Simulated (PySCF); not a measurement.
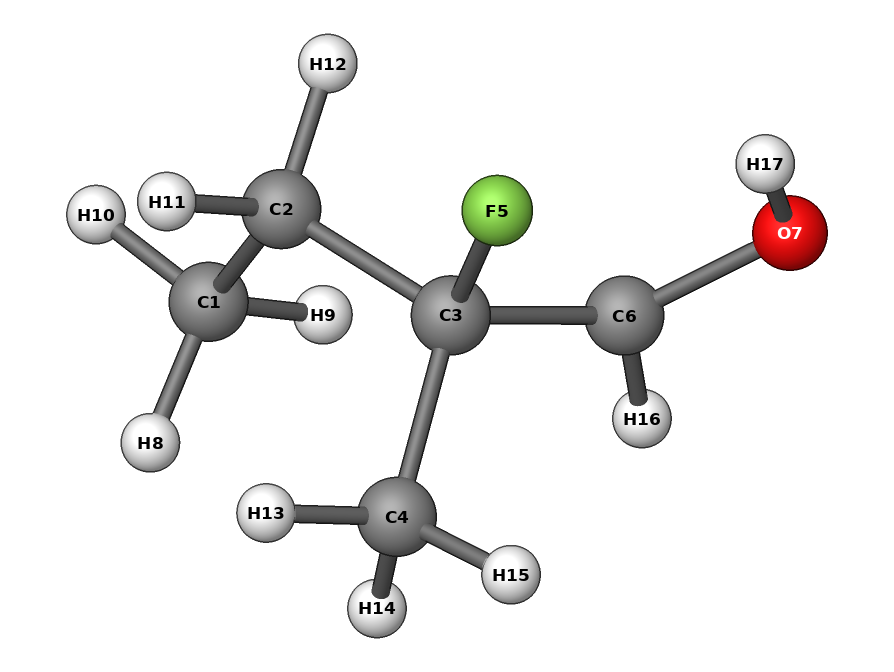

The questions are on Mulliken spin populations. State: neutral, doublet. Computed geometry: GFN2-xTB optimisation. No frequency run is at hand to confirm it as a minimum. Method: UKS B3LYP, pcH-1 on C F H O, non-relativistic (PySCF 2.14.0).

Question: Which atom carries the largest spin population?

Answer: C6 (0.88 e).

Question: Which atom has the lowest spin population?

Answer: C3 (−0.06 e); a negative value comes from spin polarisation.

List the Mulliken spin populations.

| atom | value (e) |
| --- | --- |
| C1 | 0.00 |
| C2 | 0.03 |
| C3 | −0.06 |
| C4 | 0.03 |
| F5 | 0.00 |
| C6 | 0.88 |
| O7 | 0.14 |
| H8 | 0.00 |
| H9 | 0.01 |
| H10 | 0.00 |
| H11 | 0.01 |
| H12 | 0.00 |
| H13 | 0.01 |
| H14 | 0.00 |
| H15 | 0.00 |
| H16 | −0.04 |
| H17 | 0.00 |

Mulliken values depend strongly on the basis set.

Timing: the PySCF run behind this (17 atoms in its input) took 61 s of wall time on one thread of Arm Neoverse V1, with a peak memory of 0.97 GiB. The host was shared, so the time is rough.
